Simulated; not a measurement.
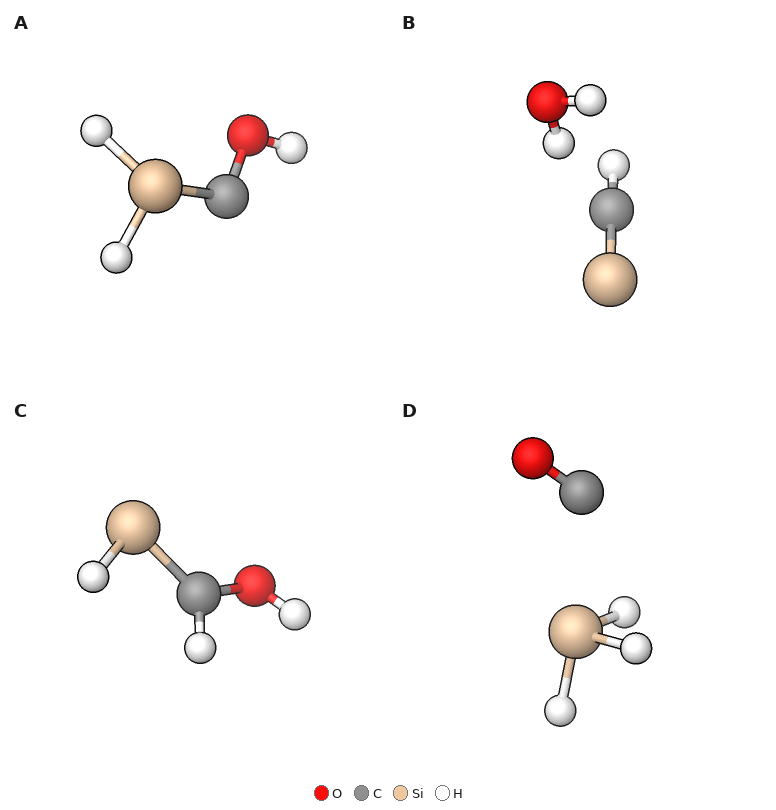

4 stationary structures of one formula. State: charge −1, singlet. Geometries: PBE0-D4/def2-TZVPD. Electronic energies: RHF-CCSD(T) (frozen core)/def2-TZVPPD, without zero-point energy. No frequency run is at hand to confirm each as a minimum.

> Which structure is the most stable?

D is lowest; B lies 11.7 kJ/mol above it (C1), C lies 47.9 kJ/mol above it (C1), A lies 179.3 kJ/mol above it (C1).

Time and hardware: 4 timed runs behind this (CCSD(T)/def2-TZVPPD; inputs of 6 atoms) took 29 to 37 s of wall time each, on 2 threads of Arm Neoverse V1. The hosts were shared, so the times are rough. The program was a development build.
